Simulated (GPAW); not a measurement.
# Zr2CCl2 MXene monolayer in an electric field, part 2 of 2

Wanted: the out-of-plane polarisability of Zr2CCl2 MXene monolayer.

GPAW 26.7.0; GPAW, PAW setups; layer in a repeated cell with vacuum, relaxation of atoms and in-plane cell (the session's first sound run).

So far. Step 5 (In a field): The dipole is now -0.0405 e Å, against 7.0e-4 in the run without a field. Step 8 (Field on): The dipole is now 0.0405 e Å, against 7.0e-4 in the run without a field.

## (9) In a field

Level of this step: GPAW, PAW setups; slab in vacuum (GPAW).

Contents of run.py:

```python
import json
import numpy as np
from ase import Atoms
from gpaw import GPAW, PW
from gpaw.external import ConstantElectricField

slab = Atoms(
    ['Cl', 'Zr', 'C', 'Zr', 'Cl'],
    positions=[
        [-0.00000, 1.98339, 8.00000],
        [1.71766, 0.99169, 9.78917],
        [0.00000, 0.00000, 10.98407],
        [-0.00000, 1.98339, 12.17897],
        [1.71766, 0.99169, 13.96814]],
    cell=[[3.43532, -0.0, 0.0], [-1.71766, 2.97508, 0.0], [0.0, 0.0, 21.9681]],
    pbc=[True, True, False])

slab.calc = GPAW(mode=PW(500), xc='PBE', kpts={'size': (12, 12, 1), 'gamma': True},
                 occupations={'name': 'fermi-dirac', 'width': 0.05}, nbands='160%',
                 convergence={'density': 1e-05}, maxiter=200,
                 poissonsolver={'dipolelayer': 'xy'},
                 external=ConstantElectricField(0.2, [0, 0, 1]),
                 symmetry={'tolerance': 1e-3}, txt='slab.txt')
result = {}
energy = slab.get_potential_energy()
fermi = slab.calc.get_fermi_level()
v = slab.calc.get_electrostatic_potential().mean((0, 1)) - fermi
n = slab.calc.get_pseudo_density().mean((0, 1))
L = slab.cell[2, 2]
z = np.arange(len(v)) * L / len(v)
low, high = slab.positions[:, 2].min(), slab.positions[:, 2].max()
below, above = np.interp([low - 5.8, high + 5.8], z, v)
slopes = [np.interp(x, z, np.gradient(v, z)) for x in (low - 5.8, high + 5.8)]
eps = np.array([[slab.calc.get_eigenvalues(k, s) for k in range(len(slab.calc.get_ibz_k_points()))]
                for s in range(slab.calc.get_number_of_spins())]) - fermi
top, bottom = eps[eps < 0].max(), eps[eps > 0].min()
dipole = slab.get_dipole_moment()[2]
print(f'energy {energy:.4f} eV, Fermi level {fermi:.4f} eV, dipole {dipole:.5f} e A')
print(f'potential 5.8 A off the faces, from the Fermi level: lower {below:.4f} eV, upper {above:.4f} eV')
print(f'slope of the potential there: lower {slopes[0]:.5f}, upper {slopes[1]:.5f} eV/A')
print(f'nearest levels on the mesh: {top:.4f} and {bottom:.4f} eV')
print('magnetic moment', round(slab.get_magnetic_moment(), 3))
result.update(energy=energy, fermi=fermi, dipole=dipole, below=below, above=above, slopes=slopes, edges=[top, bottom],
              z=z.tolist(), v=v.tolist(), n=n.tolist(), positions=slab.positions.tolist(),
              forces=slab.get_forces(apply_constraint=False).tolist(), moments=slab.get_magnetic_moments().tolist())
json.dump(result, open('result.json', 'w'))
```

Launch:

```console
$ OMP_NUM_THREADS=1 OPENBLAS_NUM_THREADS=1 python run.py
```

The program printed:

```text
energy -35.2592 eV, Fermi level 0.7701 eV, dipole 0.08092 e A
potential 5.8 A off the faces, from the Fermi level: lower 5.0429 eV, upper 3.6100 eV
slope of the potential there: lower 0.00039, upper 0.00050 eV/A
nearest levels on the mesh: -0.1562 and 0.0153 eV
magnetic moment 0.0
```

It took 4.8 min on 1 thread of Arm Neoverse V1, shared host; peak memory 0.61 GiB.

The dipole is now 0.0809 e Å, against 7.0e-4 in the run without a field.

## (10) In a field

run.py: that of step 9 with these lines changed.

```diff
@@ -21,3 +21,3 @@
                  poissonsolver={'dipolelayer': 'xy'},
-                 external=ConstantElectricField(0.2, [0, 0, 1]),
+                 external=ConstantElectricField(0.3, [0, 0, 1]),
                  symmetry={'tolerance': 1e-3}, txt='slab.txt')
```

The program printed:

```text
energy -35.2693 eV, Fermi level 0.7686 eV, dipole 0.12141 e A
potential 5.8 A off the faces, from the Fermi level: lower 5.4037 eV, upper 3.2538 eV
slope of the potential there: lower 0.00062, upper 0.00073 eV/A
nearest levels on the mesh: -0.1563 and 0.0153 eV
magnetic moment 0.0
```

The job ended after 5.1 min (1 thread; peak memory 0.61 GiB).

The dipole is now 0.121 e Å, against 7.0e-4 in the run without a field.

## (11) The series

The members are put on one axis.

This step: induced dipole against applied field (GPAW 26.7.0).

Table of dipole along the normal by field:

```tsv
field (V/Å)	dipole along the normal (e·Å)
-0.200	-0.0809
-0.100	-0.0405
-0.050	-0.0202
0.000	7.0e-4
0.050	0.0202
0.100	0.0405
0.200	0.0809
0.300	0.121
```

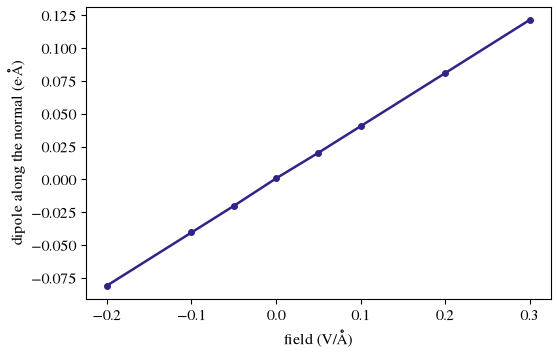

Dipole along the normal against field.

## (12) A changed run

One more run, with changed settings.

This step: GPAW, PAW setups; slab in vacuum (GPAW 26.7.0).

run.py: that of step 10 with these lines changed.

```diff
@@ -4,3 +4,2 @@
 from gpaw import GPAW, PW
-from gpaw.external import ConstantElectricField
 
@@ -17,7 +16,6 @@
 
-slab.calc = GPAW(mode=PW(500), xc='PBE', kpts={'size': (12, 12, 1), 'gamma': True},
+slab.calc = GPAW(mode=PW(500), xc='pbe96', kpts={'size': (12, 12, 1), 'gamma': True},
                  occupations={'name': 'fermi-dirac', 'width': 0.05}, nbands='160%',
-                 convergence={'density': 1e-05}, maxiter=200,
+                 convergence={'density': 1e-05}, maxiter=75,
                  poissonsolver={'dipolelayer': 'xy'},
-                 external=ConstantElectricField(0.3, [0, 0, 1]),
                  symmetry={'tolerance': 1e-3}, txt='slab.txt')
```

The program printed:

```text
NameError: Unknown functional: pbe96.
```

The job ended after 0.9 s (1 thread; peak memory 0.1 GiB).

The input was rejected at the start.

The program's message: “NameError: Unknown functional: pbe96.”

The change that led to it: xc = "pbe96".

## (13) Results

```json
{"work function, upper and lower face": "4.319 and 4.331 eV", "dipole along the normal": "7.0e-4 e Å", "induced dipole per field": "0.405 e Å per V/Å", "out-of-plane polarisability per area, α/(ε0 A)": "7.16 Å"}
```

What this shows: The field induces 0.405 e Å per V/Å, a polarisable thickness α/(ε0 A) of 7.16 Å beside 5.97 Å between the outermost nuclei. A perfect conductor would give the distance between its two image planes; a dielectric of thickness t gives t(1 - 1/ε). The induced dipole is linear in the field over this range. The starting lattice was a guess from atomic radii; the relaxation moved it by 4 %. The small printed dipole stands for a step of -12 meV from the lower to the upper face, and the probes find -12 meV; values this small are near the numerical noise of both. The layer's cell and atoms come from the relaxation; spin-orbit coupling and temperature are left out.

[Logs are printed without paths, hosts, clocks, repeated set-up lines and the standing remarks that a program may print on its own settings, such as how far it seeks lower states.]

[Hosts, paths, dates, database ids (printed as entryN), source tags and the programs' standing remarks are cut or masked in the printed files.]
